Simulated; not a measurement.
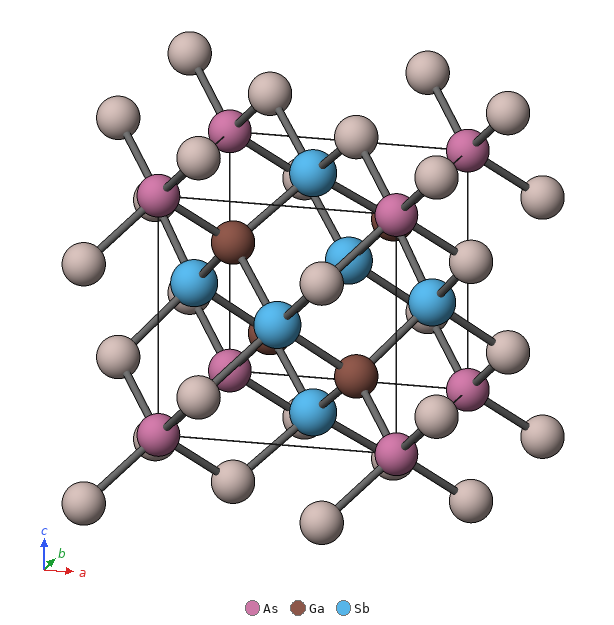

View slightly off an axis, drawn as a ball-and-stick model. The wireframe shows the conventional unit cell. The first bonded neighbours in the surrounding cells are also shown, in fainter colours.

Ga$_{4}$Sb$_{3}$As, space group P-43m (No. 215), a = 6.019 Å, b = 6.019 Å, c = 6.019 Å, α = 90.00°, β = 90.00°, γ = 90.00°. Its origin is a structure type filled with these elements by a generator (whether the compound takes this form wasn't checked). Earlier steps of the study may have refined or changed the cell and positions. It was run through an electronic-structure code as a DFT input.

This one geometry was computed with an electronic-structure code (DFT, plane waves, PAW) at four levels of theory: PBE, PBE with spin-orbit coupling, r2SCAN and HSE06. It was relaxed beforehand with r2SCAN.

Question: Which level gives the highest pressure at this volume, and what does that say about its equilibrium volume?

Answer: Highest: PBE (2.2 GPa) and PBE with spin-orbit coupling (2.2 GPa), which points to the largest equilibrium volume. Lowest, with the smallest volume: r2SCAN (0.0 GPa) and HSE06 (0.2 GPa). Levels within 0.5 GPa of each other can't be told apart.

Question: How does the band gap change with the level of theory?

Answer: PBE: a metal; PBE with spin-orbit coupling: a metal; r2SCAN: a gap of 0.13 eV, indirect; HSE06: a gap of 0.45 eV, indirect.

Question: Collect the results in a table.

Answer:
| level | cutoff (eV) | k-mesh of the run's cell | gap (eV) | pressure (GPa) |
| --- | --- | --- | --- | --- |
| PBE | 420 | 4×4×4 | metal | 2.2 |
| PBE with spin-orbit coupling | 420 | 4×4×4 | metal | 2.2 |
| r2SCAN | 500 | 4×4×4 | 0.13 | 0.0 |
| HSE06 | 420 | 4×4×4 | 0.45 | 0.2 |

Gaps are taken on the k-mesh, the band path or extra points of each run.

Run times: 4 timed runs behind this (inputs of 8 atoms) took 8.1 s to 2.9 min of wall time each, on 4 threads of Arm Neoverse V2. Of these: r2SCAN single point, 8.1 s; PBE band structure, 13 s; HSE06 single point, 2.9 min. Launch command: `dft run input.yaml --threads 4 --pin off --max-ram 6451MiB --backend cpu --events-out ev --progress --plain --runs-dir out`. The times give a sense of scale, and aren't a controlled comparison. The hosts were shared, so the times are rough. The program was a development build.
